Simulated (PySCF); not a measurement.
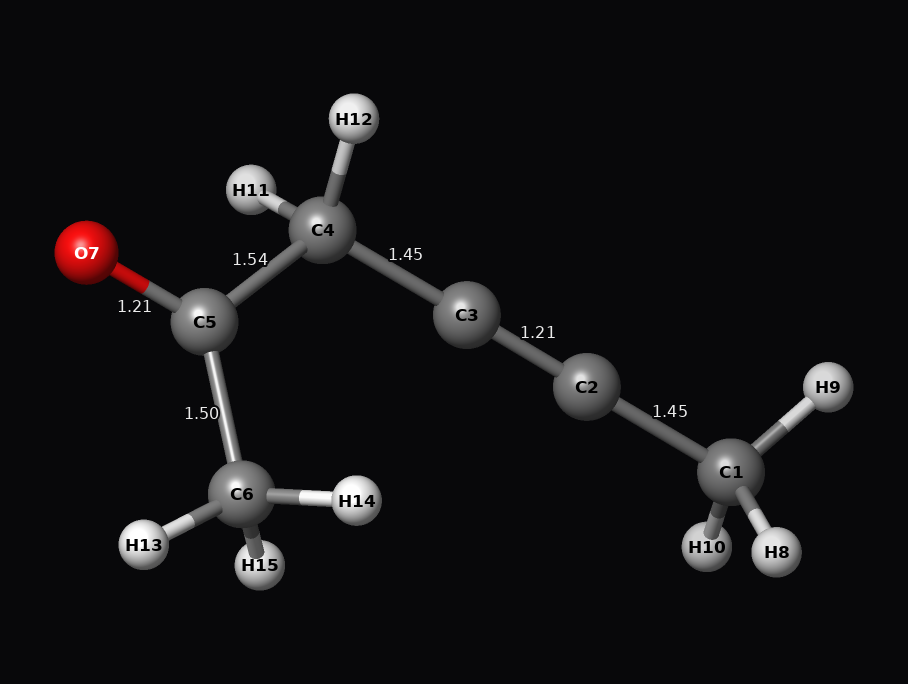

The numbers beside the sticks are distances in Å. Sticks don't show bond order. The geometry was computed by an optimisation with PBE0-D3(BJ)/def2-SVP. No frequency run is at hand to confirm it as a minimum.

> Assign a bond order to each marked bond.

C1–C2 single; C2–C3 triple; C3–C4 single; C4–C5 single; C5–C6 single; C5–O7 double.

> Write the SMILES.

CC#CCC(C)=O

Timing: the PBE0-D3(BJ)/def2-SVP geometry optimisation behind this (15 atoms in its input) took 52 s (wall time) on one thread (processor not recorded).
